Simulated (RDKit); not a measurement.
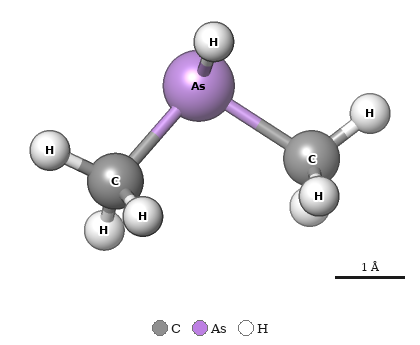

The structure as given in the input (ball-and-stick view, seen at a tilt).

# Run report: C2H7As, geometry relaxation

System: C2H7As.
Method: UFF (RDKit 2026.09.1).

The geometry comes from this level: PBE0-D4/def2-TZVP.

Input file (job.py)
```python
import json
import numpy as np
from rdkit import Chem
from rdkit.Chem import AllChem
from rdkit.Chem import rdDetermineBonds

molecule = Chem.MolFromXYZFile("mol.xyz")
rdDetermineBonds.DetermineBonds(molecule, charge=0)
print("perceived SMILES:", Chem.MolToSmiles(Chem.RemoveHs(molecule)))
symbols = [a.GetSymbol() for a in molecule.GetAtoms()]
start = molecule.GetConformer().GetPositions().copy()

ff = AllChem.UFFGetMoleculeForceField(molecule)
e0 = ff.CalcEnergy()
print(f"start   E = {e0:.5f} kcal/mol")
path, flag, n = [], 1, 0
while flag and n < 2000:
    flag = ff.Minimize(maxIts=20, forceTol=0.0001)
    n += 20
    path.append((n, ff.CalcEnergy(), molecule.GetConformer().GetPositions().tolist()))
    print(f"{n:5d}   E = {path[-1][1]:.5f} kcal/mol")
print("converged" if flag == 0 else "iteration limit reached")
final = molecule.GetConformer().GetPositions()
for a, p in zip(symbols, final):
    print(f"{a:<2} {p[0]:11.5f} {p[1]:11.5f} {p[2]:11.5f}")
print(f"energy gained {e0 - path[-1][1]:.4f} kcal/mol")
json.dump(dict(symbols=symbols, start=start.tolist(), start_energy=e0, energy=path[-1][1], final=final.tolist(), path=path, success=flag == 0), open("results.json", "w"))
```

File mol.xyz
```
10

C     -1.010200     0.754100    -0.784800
As     0.477600    -0.526200    -0.933400
C      0.706300    -0.879300     0.989500
H     -1.916800     0.203200    -0.530500
H     -1.163200     1.241100    -1.748400
H     -0.821000     1.509300    -0.022100
H      1.571400     0.535800    -1.013700
H     -0.119200    -1.507800     1.326700
H      1.638300    -1.422900     1.147100
H      0.720000     0.041600     1.572400
```

Command:
```bash
python job.py
```

Log
```
perceived SMILES: C[AsH]C
start   E = 2.13247 kcal/mol
   20   E = 0.13897 kcal/mol
   40   E = 0.13609 kcal/mol
   60   E = 0.13608 kcal/mol
   80   E = 0.13608 kcal/mol
converged
C     -0.98833     0.71207    -0.76854
As     0.52323    -0.53501    -0.98596
C      0.67500    -0.87162     0.95077
H     -1.88751     0.15065    -0.44114
H     -1.19787     1.20524    -1.73979
H     -0.73972     1.48662    -0.01387
H      1.58019     0.61717    -0.94720
H     -0.20662    -1.44969     1.29643
H      1.59685    -1.45587     1.14905
H      0.72799     0.08933     1.50306
energy gained 1.9964 kcal/mol
```

Trajectory as extended XYZ (Å, eV, eV/Å), 4 frames, from step=20 to step=80
```
10
Properties=species:S:1:pos:R:3 step=20 energy=0.00603
C    -0.9884    0.7124   -0.7685
As    0.5227   -0.5357   -0.9861
C     0.6761   -0.8729    0.9507
H    -1.8891    0.1523   -0.4419
H    -1.1953    1.2064   -1.7395
H    -0.7434    1.4862   -0.0125
H     1.5805    0.6167   -0.9489
H    -0.2066   -1.4497    1.2971
H     1.5993   -1.4561    1.1516
H     0.7274    0.0893    1.5009
10
Properties=species:S:1:pos:R:3 step=40 energy=0.00590
C    -0.9884    0.7120   -0.7685
As    0.5231   -0.5351   -0.9860
C     0.6750   -0.8716    0.9508
H    -1.8878    0.1505   -0.4416
H    -1.1975    1.2056   -1.7396
H    -0.7399    1.4863   -0.0135
H     1.5803    0.6170   -0.9475
H    -0.2066   -1.4496    1.2967
H     1.5969   -1.4557    1.1491
H     0.7281    0.0894    1.5030
10
Properties=species:S:1:pos:R:3 step=60 energy=0.00590
C    -0.9883    0.7121   -0.7685
As    0.5232   -0.5350   -0.9860
C     0.6750   -0.8716    0.9508
H    -1.8875    0.1507   -0.4412
H    -1.1979    1.2052   -1.7398
H    -0.7397    1.4866   -0.0139
H     1.5802    0.6172   -0.9472
H    -0.2066   -1.4497    1.2964
H     1.5968   -1.4559    1.1490
H     0.7280    0.0893    1.5030
10
Properties=species:S:1:pos:R:3 step=80 energy=0.00590
C    -0.9883    0.7121   -0.7685
As    0.5232   -0.5350   -0.9860
C     0.6750   -0.8716    0.9508
H    -1.8875    0.1507   -0.4411
H    -1.1979    1.2052   -1.7398
H    -0.7397    1.4866   -0.0139
H     1.5802    0.6172   -0.9472
H    -0.2066   -1.4497    1.2964
H     1.5969   -1.4559    1.1490
H     0.7280    0.0893    1.5031
```

Results in brief

| quantity | value |
| --- | --- |
| outcome | converged |
| total energy | 0.000217 hartree |
| hardware | 1 thread of Intel Xeon @ 2.50GHz (Skylake/Cascade Lake), 12 GiB of memory available, shared host |
| peak memory | 0.075 GiB |

Run time: the RDKit run behind this (10 atoms in its input) needed 0.24 s of wall time on one thread of Intel Xeon Platinum 8259CL (Skylake/Cascade Lake). The machine was shared with other jobs, which can slow a run.
